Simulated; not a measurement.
# C$_{2}$H$_{5}$NSi (SMILES NC1=C[SiH2]1): what the fields show

The calculation's input:

```
crystal:
  periodic: [false, false, false]
  atoms:
    - {symbol: N, position_ang: [0.123095, 1.182054, -1.197645]}
    - {symbol: C, position_ang: [0.089085, 0.195433, -0.280112]}
    - {symbol: C, position_ang: [0.771932, -0.921005, 0.029099]}
    - {symbol: Si, position_ang: [-0.633112, -0.701323, 1.117733]}
    - {symbol: H, position_ang: [0.941011, 1.297764, -1.773029]}
    - {symbol: H, position_ang: [-0.441189, 1.998999, -1.057035]}
    - {symbol: H, position_ang: [1.645848, -1.436946, -0.344860]}
    - {symbol: H, position_ang: [-0.510073, -0.190629, 2.509241]}
    - {symbol: H, position_ang: [-1.898196, -1.470746, 0.979609]}
basis:
  gaussian: {orbitals: def2-TZVPP}
hamiltonian: {xc: pbe0, dispersion: d4}
output: {orbitals: {seedname: orbitals}}
```

Command:

```sh
dft run in.yaml --threads 2 --pin off --events-out ev --progress --plain --max-ram 4352MiB
```

Geometry: PBE0-D4/def2-TZVP.

All numbers below come from RKS PBE0-D4/def2-TZVPP.

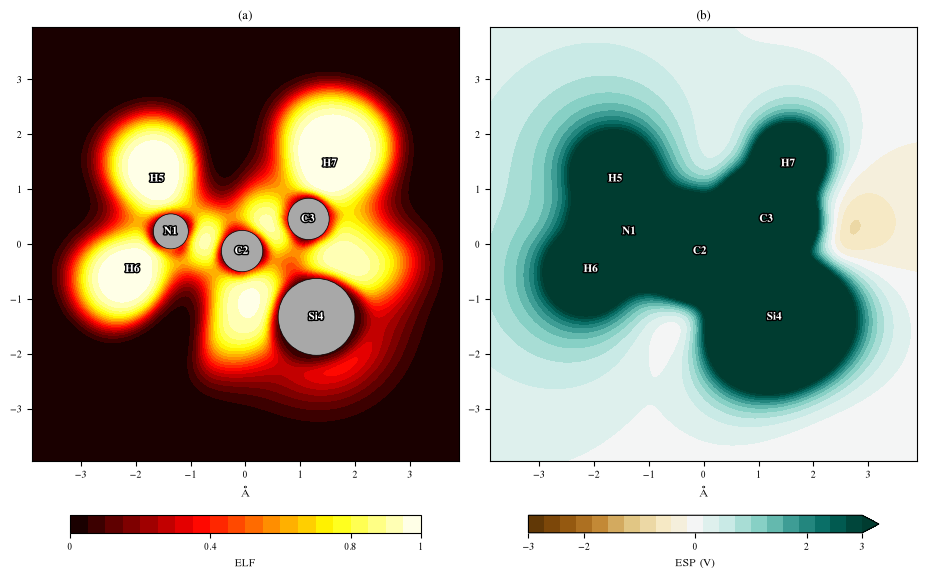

Figure 1. (a) electron localisation function; (b) electrostatic potential on the plane of atoms C2, C3 and Si4. Grey discs cover the atomic cores in the ELF map.

Question: Read the bonding off the picture.

Answer:
- The plane passes through N, C, Si and H nuclei.
- C–C (1.34 Å): the ELF peaks at about 0.90 between the atoms (a short, multiple covalent bond).
- C–N (1.35 Å): the ELF peaks at about 0.90 between the atoms, as expected for a covalent bond.
- C–Si (1.79 Å): the ELF peaks at about 0.75 between the atoms, as expected for a covalent bond.
- N–H (1.00 Å): the ELF climbs to about 1 towards the hydrogen, as it does in any bond to H: an ordinary covalent bond to hydrogen.
- C–H (1.08 Å): the ELF climbs to about 1 towards the hydrogen: a covalent bond by its length.
- In this plane, outside the dense part of the molecule, the potential is most negative (−0.7 V) near C3.

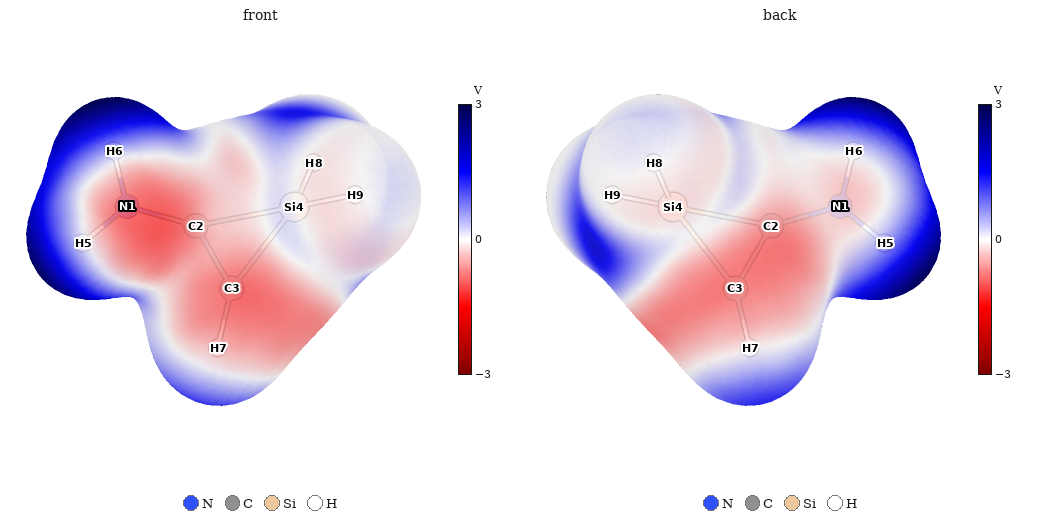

Figure 2. The electrostatic potential painted on the density surface at 0.004 e/bohr³, seen from the front and from behind; the colour scale runs from red (negative) to blue (positive).

Question: Describe the electrostatic potential map.

Answer: The most negative region (about −1.0 V, or −23 kcal/mol for a unit charge) lies over N1, the most positive (about +2.8 V, or +65 kcal/mol for a unit charge) over H5 and H6. N1 is a likely acceptor of a hydrogen bond.

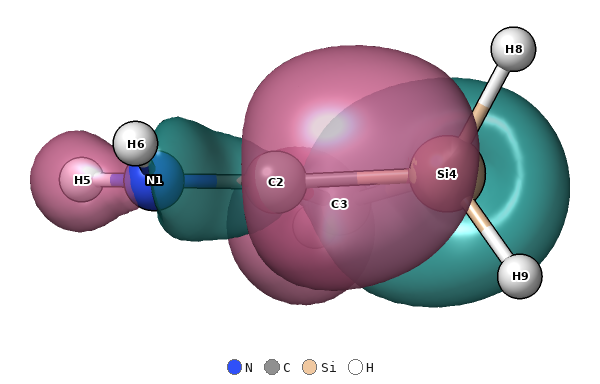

Figure 3. The HOMO−1 at ±0.1 Å⁻³ᐟ² (teal and pink are the two phases), seen from one side.

Question: Describe this orbital and give its energy.

Answer: By Hirshfeld shares it lies mainly on Si4 (about 35 %), C2 (about 25 %), C3 (about 20 %) and H7 (about 5 %). Its energy is −7.45 eV.

Run time: the PBE0-D4/def2-TZVPP single point behind this (9 atoms in its input) took 3 s (wall time) on 2 threads of Arm Neoverse V1. The host was shared, so the time is rough. The program was a development build.
